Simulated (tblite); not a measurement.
**Geometry relaxation, with input and output: C$_{2}$H$_{8}$SSi$_{2}$ (part 2 of 2)**

The same run, continued: C$_{2}$H$_{8}$SSi$_{2}$, multiplicity 3, SMILES [SiH3]C[C]S[SiH3]; GFN2-xTB geometry optimisation, gas phase (tblite 0.8.0). 

Geometry of the input (Å):
```
C  -0.7891  0.5411  -1.0432
C  -2.0979  0.4379  -0.3876
Si -2.2377  -1.1877  0.4139
S  0.8894  0.7790  -1.5396
Si 2.6307  0.1055  -0.4309
H  -2.1970  1.2055  0.3362
H  -2.8474  0.5596  -1.0933
H  -2.4857  -1.0150  1.8065
H  -3.3267  -1.9351  -0.1405
H  -1.0322  -1.9173  0.2478
H  2.2727  -1.0300  0.3767
H  3.1022  1.1534  0.3864
H  3.6517  -0.2966  -1.3496
```

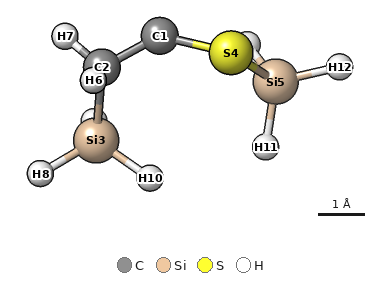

Figure 1. The geometry at step 114 of the log (ball-and-stick view, seen at a tilt; atoms are numbered from 1 in the order of the input).

## Trajectory as extended XYZ, continued
```
13
Properties=species:S:1:pos:R:3:forces:R:3 step=72 energy=-406.33426
C    -0.7032    0.5062   -1.3774   -0.0200   0.0070   0.0050
C    -1.8553    0.4533   -0.5032   -0.0010  -0.0130   0.0060
Si   -1.9731   -1.2291    0.4525   -0.0010   0.0100  -0.0020
S     0.7374    1.3124   -1.2708    0.0090   0.0190   0.0070
Si    2.2746    0.0187   -0.3539    0.0020  -0.0110  -0.0030
H    -1.8384    1.2798    0.2177   -0.0020  -0.0050  -0.0060
H    -2.7742    0.5531   -1.0882    0.0050  -0.0050  -0.0100
H    -2.4161   -0.9495    1.8184   -0.0210  -0.0090   0.0060
H    -2.9290   -2.0915   -0.2382   -0.0030  -0.0010  -0.0060
H    -0.6693   -1.8896    0.4876   -0.0020   0.0010   0.0150
H     1.6047   -1.0296    0.3959    0.0130   0.0200   0.0030
H     2.9880    0.9672    0.4854    0.0180  -0.0070  -0.0050
H     3.0870   -0.5012   -1.4429    0.0020  -0.0040  -0.0090
13
Properties=species:S:1:pos:R:3:forces:R:3 step=78 energy=-406.34172
C    -0.6947    0.5797   -1.3382   -0.0530  -0.0330   0.0420
C    -1.8722    0.4514   -0.5085   -0.0090  -0.0070   0.0020
Si   -1.9717   -1.2298    0.4596   -0.0180   0.0600  -0.0490
S     0.7373    1.3734   -1.1226    0.1000  -0.0330   0.0220
Si    2.2927   -0.0167   -0.3790   -0.0350   0.0790  -0.0010
H    -1.9296    1.2639    0.2276    0.0130   0.0260  -0.0730
H    -2.7604    0.5181   -1.1446   -0.0310  -0.0250   0.0770
H    -2.5527   -0.9511    1.7776    0.0170  -0.0480  -0.0700
H    -2.8228   -2.1287   -0.3197    0.0350  -0.0250   0.0420
H    -0.6355   -1.8085    0.6157   -0.0660   0.0110   0.0140
H     1.6703   -1.0163    0.4746    0.0180   0.0020  -0.0650
H     3.0854    0.9366    0.3759    0.0910  -0.0070  -0.0020
H     2.9870   -0.5718   -1.5353   -0.0640   0.0000   0.0620
13
Properties=species:S:1:pos:R:3:forces:R:3 step=84 energy=-406.36929
C    -0.6735    0.7277   -1.2141    0.0880   0.0390  -0.0190
C    -1.9141    0.4703   -0.5151    0.0800   0.0950  -0.0600
Si   -1.9503   -1.1996    0.4496    0.0230  -0.2430   0.1910
S     0.7528    1.4642   -0.7766   -0.2440  -0.1240  -0.0800
Si    2.2922   -0.0572   -0.4173    0.2650  -0.0140   0.0750
H    -2.1263    1.2874    0.1832   -0.0310   0.0230   0.0330
H    -2.7468    0.4228   -1.2252    0.0840   0.0970  -0.0270
H    -2.8213   -1.0229    1.6233    0.0760  -0.0480  -0.1410
H    -2.4931   -2.2168   -0.4627    0.0950   0.0740   0.1130
H    -0.6010   -1.5825    0.8989   -0.1930   0.0630  -0.0620
H     1.8095   -0.9903    0.5976    0.0290   0.0440  -0.1230
H     3.3328    0.8290    0.1092   -0.1220  -0.1560  -0.1220
H     2.6722   -0.7319   -1.6679   -0.1490   0.1490   0.2230
13
Properties=species:S:1:pos:R:3:forces:R:3 step=90 energy=-406.39739
C    -0.6551    0.7642   -1.1558   -0.1610  -0.0720   0.0450
C    -1.9243    0.4778   -0.5157    0.0620   0.1260  -0.1260
Si   -1.9507   -1.1971    0.4477   -0.0810  -0.0320   0.0440
S     0.7317    1.4622   -0.5858    0.1710   0.0320  -0.0010
Si    2.3151   -0.0638   -0.3989   -0.0360   0.0240  -0.0600
H    -2.1945    1.3072    0.1542    0.0110  -0.1370   0.0170
H    -2.7133    0.4118   -1.2722    0.0530   0.0500  -0.0080
H    -2.9608   -1.0714    1.5028    0.0300  -0.0510  -0.0370
H    -2.3151   -2.2509   -0.5062    0.0680   0.0550   0.0740
H    -0.6393   -1.4670    1.0367   -0.0210   0.0130   0.0030
H     1.9482   -1.0105    0.6420    0.0120   0.0050   0.0570
H     3.4606    0.7750   -0.0811   -0.0870  -0.0310   0.0110
H     2.4306   -0.7375   -1.6848   -0.0210   0.0170  -0.0200
13
Properties=species:S:1:pos:R:3:forces:R:3 step=96 energy=-406.40968
C    -0.6336    0.7907   -1.1122    0.1360   0.0870  -0.0080
C    -1.9182    0.4941   -0.5296   -0.0130  -0.1310   0.1150
Si   -1.9520   -1.1875    0.4512    0.0490  -0.0130  -0.1050
S     0.7529    1.4798   -0.5037   -0.1230  -0.0080  -0.0590
Si    2.2945   -0.0739   -0.4106    0.0610   0.0170  -0.0240
H    -2.2253    1.2986    0.1512    0.0040  -0.0230   0.0070
H    -2.6776    0.4276   -1.3143    0.0340   0.0140   0.0030
H    -3.0262   -1.1126    1.4395   -0.0180  -0.0160  -0.0030
H    -2.1809   -2.2762   -0.5041   -0.0020   0.0780   0.0280
H    -0.6662   -1.4168    1.1130   -0.0310   0.0730   0.0240
H     1.9872   -0.9967    0.6675   -0.0170  -0.0440   0.0750
H     3.4877    0.7221   -0.1669   -0.0710  -0.0140  -0.0020
H     2.2909   -0.7488   -1.6979   -0.0080  -0.0190  -0.0500
13
Properties=species:S:1:pos:R:3:forces:R:3 step=102 energy=-406.42594
C    -0.6286    0.8916   -1.0955   -0.0250   0.0100  -0.0220
C    -1.9061    0.5105   -0.5425   -0.0350   0.0680  -0.0010
Si   -1.8586   -1.1560    0.4394    0.0300  -0.0970   0.0080
S     0.7543    1.5184   -0.4305    0.0180  -0.0070  -0.0080
Si    2.1978   -0.1338   -0.4120    0.0510  -0.0640   0.0320
H    -2.2660    1.2853    0.1480   -0.0100   0.0090  -0.0060
H    -2.6402    0.4368   -1.3510    0.0090  -0.0560   0.0610
H    -3.0310   -1.2338    1.3145    0.0420   0.0350  -0.0290
H    -1.8622   -2.2819   -0.4955    0.0210   0.0500  -0.0320
H    -0.6187   -1.1761    1.2206   -0.0930   0.0060   0.0390
H     1.9134   -1.0092    0.7215    0.0140   0.0380  -0.0510
H     3.4572    0.5772   -0.2528   -0.0560  -0.0230  -0.0350
H     2.0217   -0.8289   -1.6813    0.0340   0.0290   0.0450
13
Properties=species:S:1:pos:R:3:forces:R:3 step=108 energy=-406.43365
C    -0.6342    0.9416   -1.0644    0.0090   0.0070  -0.0420
C    -1.9061    0.5211   -0.5349   -0.0110  -0.0830   0.0130
Si   -1.8426   -1.1598    0.4271   -0.0050   0.0560   0.0890
S     0.7647    1.5138   -0.3863    0.0180   0.0070   0.0110
Si    2.1985   -0.1551   -0.4203   -0.0390   0.0170   0.0150
H    -2.3100    1.2697    0.1586    0.0030   0.0410  -0.0160
H    -2.6217    0.4155   -1.3540   -0.0280   0.0300  -0.0050
H    -3.0639   -1.2591    1.2293    0.0150  -0.0200  -0.0400
H    -1.7463   -2.2776   -0.5103    0.0430   0.0450  -0.0120
H    -0.6745   -1.0925    1.3058   -0.0200  -0.0640   0.0190
H     1.9473   -1.0030    0.7368    0.0010  -0.0230  -0.0040
H     3.4750    0.5319   -0.3293   -0.0210   0.0130  -0.0250
H     1.9471   -0.8462   -1.6750    0.0350  -0.0250  -0.0030
13
Properties=species:S:1:pos:R:3:forces:R:3 step=114 energy=-406.44475
C    -0.6295    0.9911   -1.0418   -0.0080  -0.0280   0.0050
C    -1.8994    0.5348   -0.5291    0.0330   0.0290  -0.0250
Si   -1.7995   -1.1373    0.4452    0.0540   0.0250  -0.0400
S     0.7743    1.5279   -0.3392   -0.0360  -0.0500  -0.0180
Si    2.1473   -0.1890   -0.4238   -0.0040   0.0300  -0.0490
H    -2.3325    1.2946    0.1361   -0.0300  -0.0470   0.0050
H    -2.5952    0.3988   -1.3635    0.0110   0.0310   0.0470
H    -3.0858   -1.3776    1.0971   -0.0160   0.0080  -0.0150
H    -1.5018   -2.2084   -0.5139    0.0330   0.0850   0.0910
H    -0.7470   -0.9868    1.4542   -0.0430  -0.0600  -0.0340
H     1.9424   -1.0104    0.7602   -0.0160  -0.0190   0.0060
H     3.4525    0.4460   -0.4425    0.0110   0.0270   0.0120
H     1.8073   -0.8837   -1.6560    0.0110  -0.0320   0.0140
13
Properties=species:S:1:pos:R:3:forces:R:3 step=120 energy=-406.45386
C    -0.6467    1.0513   -1.0393   -0.0050  -0.0220  -0.0040
C    -1.8969    0.5579   -0.5199   -0.0310   0.0070   0.0080
Si   -1.7514   -1.1098    0.4496   -0.0360   0.0010   0.0350
S     0.7834    1.5309   -0.3556   -0.0080  -0.0190  -0.0080
Si    2.1082   -0.2232   -0.4378    0.0340  -0.0100  -0.0130
H    -2.3660    1.2947    0.1472    0.0280  -0.0050   0.0160
H    -2.5928    0.3999   -1.3496    0.0020   0.0110  -0.0020
H    -3.0793   -1.4434    0.9627   -0.0190  -0.0010  -0.0200
H    -1.2732   -2.1365   -0.4741    0.0290  -0.0140  -0.0120
H    -0.8237   -0.9454    1.5681    0.0110   0.0240  -0.0090
H     1.8960   -1.0174    0.7671    0.0040   0.0240  -0.0300
H     3.4193    0.3999   -0.4918    0.0000  -0.0040   0.0260
H     1.7564   -0.9587   -1.6435   -0.0090   0.0080   0.0120
13
Properties=species:S:1:pos:R:3:forces:R:3 step=126 energy=-406.45642
C    -0.6546    1.0510   -1.0375    0.0230  -0.0190  -0.0100
C    -1.9054    0.5617   -0.5156    0.0070   0.0110   0.0120
Si   -1.7509   -1.1013    0.4554    0.0300  -0.0420  -0.0050
S     0.7808    1.5170   -0.3557   -0.0050   0.0170  -0.0100
Si    2.1106   -0.2332   -0.4487   -0.0180  -0.0130   0.0160
H    -2.3649    1.2988    0.1562   -0.0100   0.0150   0.0110
H    -2.6031    0.4052   -1.3430   -0.0160   0.0200  -0.0060
H    -3.0896   -1.4896    0.8940   -0.0100  -0.0020   0.0020
H    -1.1801   -2.0992   -0.4504   -0.0030  -0.0110   0.0080
H    -0.8697   -0.9014    1.6058   -0.0190   0.0140   0.0030
H     1.9095   -1.0154    0.7641   -0.0040  -0.0040   0.0040
H     3.4230    0.3846   -0.5043    0.0090   0.0090  -0.0080
H     1.7275   -0.9781   -1.6374    0.0180   0.0060  -0.0170
13
Properties=species:S:1:pos:R:3:forces:R:3 step=132 energy=-406.45772
C    -0.6521    1.0380   -1.0406   -0.0170   0.0000  -0.0030
C    -1.9062    0.5642   -0.5118    0.0080  -0.0160   0.0150
Si   -1.7554   -1.1072    0.4537   -0.0240   0.0460   0.0080
S     0.7824    1.5158   -0.3670    0.0180   0.0020   0.0010
Si    2.1120   -0.2362   -0.4503    0.0130   0.0440  -0.0250
H    -2.3544    1.3022    0.1681    0.0200  -0.0060  -0.0030
H    -2.6107    0.4251   -1.3369   -0.0110  -0.0130   0.0100
H    -3.1009   -1.5102    0.8603    0.0040  -0.0040  -0.0080
H    -1.1461   -2.0989   -0.4305    0.0040  -0.0220  -0.0180
H    -0.9125   -0.8890    1.6292   -0.0040   0.0060   0.0020
H     1.9173   -1.0126    0.7640   -0.0250  -0.0350   0.0340
H     3.4233    0.3844   -0.5105    0.0100   0.0090  -0.0030
H     1.7364   -0.9753   -1.6447    0.0060  -0.0110  -0.0100
13
Properties=species:S:1:pos:R:3:forces:R:3 step=138 energy=-406.45916
C    -0.6571    1.0259   -1.0557   -0.0010   0.0000  -0.0040
C    -1.9059    0.5650   -0.5032    0.0020  -0.0040  -0.0010
Si   -1.7566   -1.1058    0.4589   -0.0080  -0.0070  -0.0040
S     0.7851    1.5192   -0.4095    0.0020  -0.0070  -0.0160
Si    2.1159   -0.2334   -0.4567   -0.0150  -0.0030   0.0080
H    -2.3305    1.3078    0.1858    0.0010   0.0040   0.0000
H    -2.6297    0.4312   -1.3124    0.0040   0.0020   0.0020
H    -3.1033   -1.5461    0.8157   -0.0220   0.0060   0.0050
H    -1.1042   -2.0877   -0.4070    0.0100  -0.0040  -0.0090
H    -0.9616   -0.8706    1.6625    0.0180  -0.0010   0.0180
H     1.8726   -1.0068    0.7545    0.0100   0.0040  -0.0090
H     3.4268    0.3896   -0.4954    0.0040   0.0050   0.0200
H     1.7816   -0.9881   -1.6545   -0.0060   0.0060  -0.0110
13
Properties=species:S:1:pos:R:3:forces:R:3 step=144 energy=-406.46096
C    -0.6547    0.9781   -1.0869   -0.0160  -0.0070  -0.0080
C    -1.8999    0.5537   -0.4977    0.0030   0.0020  -0.0070
Si   -1.7755   -1.1221    0.4630    0.0220   0.0290   0.0060
S     0.7871    1.5253   -0.4847   -0.0150   0.0070  -0.0020
Si    2.1278   -0.2148   -0.4570    0.0180   0.0050   0.0190
H    -2.2816    1.3116    0.1997   -0.0020  -0.0080   0.0060
H    -2.6490    0.4399   -1.2862   -0.0040  -0.0090   0.0000
H    -3.1248   -1.5090    0.8734    0.0100   0.0040  -0.0020
H    -1.1845   -2.1288   -0.4195   -0.0090   0.0100  -0.0020
H    -0.9237   -0.9077    1.6336   -0.0140  -0.0110   0.0030
H     1.8121   -1.0009    0.7299    0.0240   0.0080  -0.0240
H     3.4276    0.4344   -0.4037   -0.0270  -0.0330   0.0100
H     1.8722   -0.9595   -1.6810    0.0110   0.0030   0.0000
13
Properties=species:S:1:pos:R:3:forces:R:3 step=150 energy=-406.46180
C    -0.6658    0.9576   -1.1094    0.0000  -0.0030   0.0010
C    -1.9041    0.5520   -0.4935   -0.0010  -0.0010  -0.0010
Si   -1.7802   -1.1222    0.4677    0.0060   0.0060   0.0000
S     0.7799    1.5224   -0.5331    0.0000  -0.0070   0.0030
Si    2.1342   -0.2078   -0.4569    0.0070   0.0020  -0.0110
H    -2.2627    1.3159    0.2095   -0.0060  -0.0040  -0.0070
H    -2.6704    0.4390   -1.2654   -0.0060   0.0070  -0.0020
H    -3.1299   -1.4983    0.8861    0.0050   0.0000   0.0030
H    -1.2067   -2.1288   -0.4253   -0.0010  -0.0020  -0.0020
H    -0.9201   -0.9235    1.6338   -0.0010   0.0000   0.0100
H     1.7978   -1.0027    0.7162   -0.0040  -0.0020   0.0010
H     3.4237    0.4521   -0.3567    0.0010  -0.0020   0.0040
H     1.9374   -0.9555   -1.6901   -0.0010   0.0060   0.0020
13
Properties=species:S:1:pos:R:3:forces:R:3 step=154 energy=-406.46187
C    -0.6660    0.9571   -1.1096   -0.0020   0.0000   0.0000
C    -1.9052    0.5520   -0.4948    0.0000   0.0020  -0.0010
Si   -1.7782   -1.1207    0.4681    0.0000  -0.0060   0.0010
S     0.7793    1.5205   -0.5307   -0.0020   0.0010   0.0010
Si    2.1350   -0.2083   -0.4573   -0.0010  -0.0020   0.0040
H    -2.2644    1.3162    0.2074   -0.0030   0.0000  -0.0020
H    -2.6718    0.4398   -1.2668    0.0040   0.0000   0.0010
H    -3.1271   -1.4982    0.8875    0.0010   0.0010   0.0050
H    -1.2078   -2.1283   -0.4262    0.0030   0.0030   0.0010
H    -0.9182   -0.9236    1.6352   -0.0050   0.0020  -0.0030
H     1.7979   -1.0033    0.7160   -0.0010  -0.0010  -0.0040
H     3.4243    0.4515   -0.3554    0.0020  -0.0010   0.0010
H     1.9354   -0.9545   -1.6905    0.0020   0.0020  -0.0050
```

## Summary

- outcome: converged
- total energy: −406.4619 eV
- hardware: 1 CPU thread, shared host
- wall time: 3.8 s
- peak memory: 0.17 GiB

Hardware: one thread of Arm Neoverse V1. The machine was shared with other jobs.
